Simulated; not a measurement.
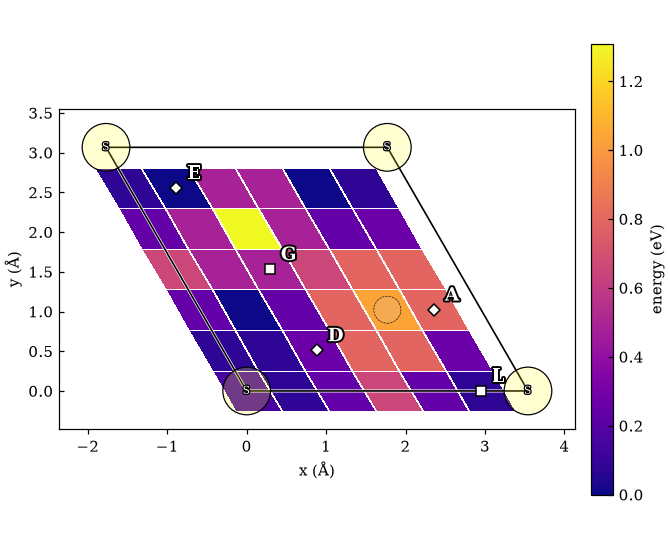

H on a two-dimensional sheet of PtS₂ of the 1T type (3 atoms of substrate and one adsorbate in a 1 × 1 cell). 
- H is moved over the surface cell; relaxed at each place: the height of the adsorbate's atoms; substrate rigid; the origin of the map has the adsorbate above S2.
- Places are given modulo a cell vector. The map is drawn in real space over the plane of the surface.
- Grid: 6 × 6 points; 10 points were computed and 26 follow by symmetry.
- Energies: eV, counted from the lowest grid point.
- At some places the adsorbate sinks to or below the level of the top layer. The magnetic moment jumps between some neighbouring points. With one adsorbate in each 1 × 1 cell, its nearest image is 3.5 Å away, so neighbouring adsorbates interact.
- The calculation used an electronic-structure code, DFT PBE+D3(BJ), scalar-relativistic, plane waves, PAW. Settings: cutoff 420 eV, k-mesh 9×9×1, gaussian smearing 0.05 eV, spin-polarised.

In the figure: one coloured cell a grid point, labelled circles for the atoms of the top layer and small ones for the second layer, the outline of one cell of the plane, lettered points.

### Is E the lowest point of the computed grid?

Yes. E, at (1/6, 5/6) of the cell vectors [nearest 1 S at 1.44 Å], has the lowest energy of the grid.

### Rank the lettered points by energy, lowest first.

E (0.00 eV), L (0.08 eV), D (0.27 eV), G (0.48 eV), A (0.79 eV).

Cost: the run behind this (4 atoms in its input) took 30 min on one thread of Intel Xeon Platinum 8259CL (Skylake/Cascade Lake). Command: `dft run input.yaml --threads 1 --pin off --max-ram 3072MiB --backend cpu --events-out ev --progress --plain --runs-dir out`. The host was shared with other jobs. The program was a development build.
